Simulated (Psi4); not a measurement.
# CBrCl2F (bromodichlorofluoromethane) at DSD-PBEP86/cc-pVDZ (density fitting for correlation)

Aim: the energy change on altering one bond length of CBrCl2F (bromodichlorofluoromethane) at DSD-PBEP86/cc-pVDZ (density fitting for correlation), from 2 runs. 

The results are computed with Psi4 1.11.

4 further runs of the same task are left out: 2 that didn't finish, 2 set aside as unsound or not needed.

### 1 The structure to begin with

The species is CBrCl2F (5 atoms), meant as a singlet with charge 0. As SMILES, `FC(Cl)(Cl)Br`. Geometry: relaxed at PBE0-D4/def2-TZVP.

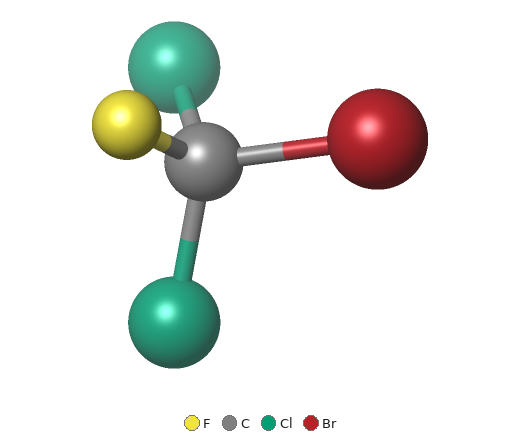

The structure, seen from a chosen angle (fluorine yellow, carbon grey, chlorine teal, bromine red).

### 2 The energy at DSD-PBEP86/cc-pVDZ (density fitting for correlation)

Contents of job.in:

```
memory 1600 MB

molecule mol {
  0 1
  F     -0.145400     0.066000     1.392100
  C     -0.007200    -0.045400     0.072100
  Cl     1.255600    -1.218600    -0.263900
  Cl    -1.537300    -0.570800    -0.611000
  Br     0.484000     1.695200    -0.630600
  symmetry c1
}

set {
  basis                cc-pVDZ
  reference            rks
  puream               true
  e_convergence        1e-09
  d_convergence        1e-08
  scf_type             pk
  dft_radial_points    99
  dft_spherical_points 590
  num_frozen_docc      21
}

energy("dsd-pbep86")
print_variables()
```

Command:

```
$ psi4 -i job.in -o job.out -n 1
```

job.out:

```text
[...]
  Running in c1 symmetry.
[...]
  Nuclear repulsion =  527.145335204630442
[...]
  Multiplicity = 1
[...]
  Nalpha       = 42
  Nbeta        = 42
[...]
    Number of basis functions: 91
[...]
   @RKS iter   1: -3630.03981298045255   -1.37009e+00   7.74070e-03 DIIS/ADIIS
[...]
   @RKS iter  12: -3630.24858471568950    4.54747e-13   2.90792e-09 DIIS
[...]
    Orbital Energies [Eh]
    ---------------------
    Doubly Occupied:
       1A   -487.594931     2A   -103.719706     3A   -103.719697
       4A    -64.307248     5A    -57.817038     6A    -57.814603
       7A    -57.814575     8A    -25.805581     9A    -11.139200
      10A    -10.221868    11A    -10.221829    12A     -9.497951
      13A     -7.787753    14A     -7.787743    15A     -7.781207
      16A     -7.781197    17A     -7.781161    18A     -7.781152
      19A     -7.185338    20A     -7.173553    21A     -7.173476
      22A     -3.050725    23A     -3.046094    24A     -3.046031
      25A     -3.034220    26A     -3.034217    27A     -1.564489
      28A     -1.137127    29A     -1.048563    30A     -0.983863
      31A     -0.821454    32A     -0.691254    33A     -0.688356
      34A     -0.677063    35A     -0.546192    36A     -0.538234
[...]
  @RKS Final Energy: -3630.24858471568950
   => Energetics <=
    Nuclear Repulsion Energy =            527.1453352046304417
    One-Electron Energy =               -6093.2921521232156010
    Two-Electron Energy =                1982.2765090996808794
    DFT Exchange-Correlation Energy =     -46.3782768967851027
    Empirical Dispersion Energy =           0.0000000000000000
    VV10 Nonlocal Energy =                  0.0000000000000000
    Total Energy =                      -3630.2485847156895034
[...]
 Multipole Moments:
 ------------------------------------------------------------------------------------
     Multipole            Electronic (a.u.)      Nuclear  (a.u.)        Total (a.u.)
 ------------------------------------------------------------------------------------
 L = 1.  Multiply by 2.5417464519 to convert [e a0] to [Debye]
 Dipole X            :          2.1256258           -2.0955567            0.0300691
 Dipole Y            :          8.2554559           -8.2301082            0.0253476
 Dipole Z            :         -1.6930447            1.4978529           -0.1951918
 Magnitude           :                                                    0.1991143
[...]
```

It took 77 s on 1 thread of Intel Xeon Platinum 8259CL at 2.50GHz (Skylake/Cascade Lake), shared host; peak memory 1.2 GiB.

### 3 The distorted shape

Contents of job.dat:

```
memory 1600 MB

molecule system {
  0 1
  F
  C 1 1.331882
  Cl 2 1.75612 1 108.66994
  Cl 2 1.756097 1 108.67092 3 120.4405
  Br 2 3.4925 1 108.06922 4 119.78455
  symmetry c1
}

set {
  basis cc-pVDZ
  puream true
  e_convergence 1e-09
  d_convergence 1e-08
  scf_type pk
  dft_radial_points 99
  dft_spherical_points 590
  num_frozen_docc 21
}

e, wfn = energy("dsd-pbep86", return_wfn=True)
```

Command:

```
$ psi4 -i job.dat -o job.out -n 1
```

job.out:

```text
[...]
  Running in c1 symmetry.
[...]
  Nuclear repulsion =  414.951974673539269
[...]
  Multiplicity = 1
[...]
  Nalpha       = 42
  Nbeta        = 42
[...]
    Number of basis functions: 91
[...]
   @RKS iter   1: -3629.70112933767768   -1.60023e+00   8.90675e-03 ADIIS/DIIS
[...]
   @RKS iter  16: -3630.10389060017042   -1.90084e-10   9.56512e-09 DIIS
[...]
    Orbital Energies [Eh]
    ---------------------
    Doubly Occupied:
       1A   -487.543104     2A   -103.771564     3A   -103.771558
       4A    -64.252683     5A    -57.762935     6A    -57.760300
       7A    -57.760300     8A    -25.860778     9A    -11.187640
      10A    -10.271939    11A    -10.271897    12A     -9.438182
      13A     -7.837842    14A     -7.837836    15A     -7.831450
      16A     -7.831443    17A     -7.830840    18A     -7.830834
      19A     -7.124877    20A     -7.113722    21A     -7.113719
      22A     -2.989649    23A     -2.985908    24A     -2.985905
      25A     -2.974604    26A     -2.974604    27A     -1.606754
      28A     -1.163073    29A     -1.087019    30A     -0.869293
      31A     -0.862819    32A     -0.730307    33A     -0.718782
      34A     -0.702617    35A     -0.575862    36A     -0.540225
[...]
  @RKS Final Energy: -3630.10389060017042
   => Energetics <=
    Nuclear Repulsion Energy =            414.9519746735392687
    One-Electron Energy =               -5868.9850004202271521
    Two-Electron Energy =                1870.2416428376145632
    DFT Exchange-Correlation Energy =     -46.3125076910975153
    Empirical Dispersion Energy =           0.0000000000000000
    VV10 Nonlocal Energy =                  0.0000000000000000
    Total Energy =                      -3630.1038906001704163
[...]
 Multipole Moments:
 ------------------------------------------------------------------------------------
     Multipole            Electronic (a.u.)      Nuclear  (a.u.)        Total (a.u.)
 ------------------------------------------------------------------------------------
 L = 1.  Multiply by 2.5417464519 to convert [e a0] to [Debye]
 Dipole X            :        -10.2054778           11.9313604            1.7258826
 Dipole Y            :          5.8390682           -6.8264699           -0.9874017
 Dipole Z            :          2.4123644           -2.7042759           -0.2919115
 Magnitude           :                                                    2.0096878
[...]
```

It took 61 s on 1 thread of Intel Xeon Platinum 8259CL at 2.50GHz (Skylake/Cascade Lake), shared host; peak memory 1.1 GiB.

### 4 What came out

Level: DSD-PBEP86/cc-pVDZ (density fitting for correlation), 21 core orbitals frozen.

| quantity | value |
| --- | --- |
| first shape: total energy | -3630.62939 Eh |
| first shape: HOMO energy (SCF part's orbitals) | -10.73 eV |
| first shape: LUMO energy (SCF part's orbitals) | 0.80 eV |
| first shape: HOMO–LUMO gap (SCF part's orbitals) | 11.53 eV |
| distorted shape: total energy | -3630.51594 Eh |
| distorted shape: HOMO energy (SCF part's orbitals) | -8.86 eV |
| distorted shape: LUMO energy (SCF part's orbitals) | -4.48 eV |
| distorted shape: HOMO–LUMO gap (SCF part's orbitals) | 4.39 eV |
| energy change with the C2–Br5 bond stretched from 1.940 to 3.493 Å | 3.087 eV |

What this shows: With the C2–Br5 bond stretched from 1.940 to 3.493 Å the energy rises by 3.09 eV (298 kJ/mol). The first shape isn't relaxed at this level, so the change isn't measured from a minimum. A restricted reference can't describe the breaking bond well at this length.
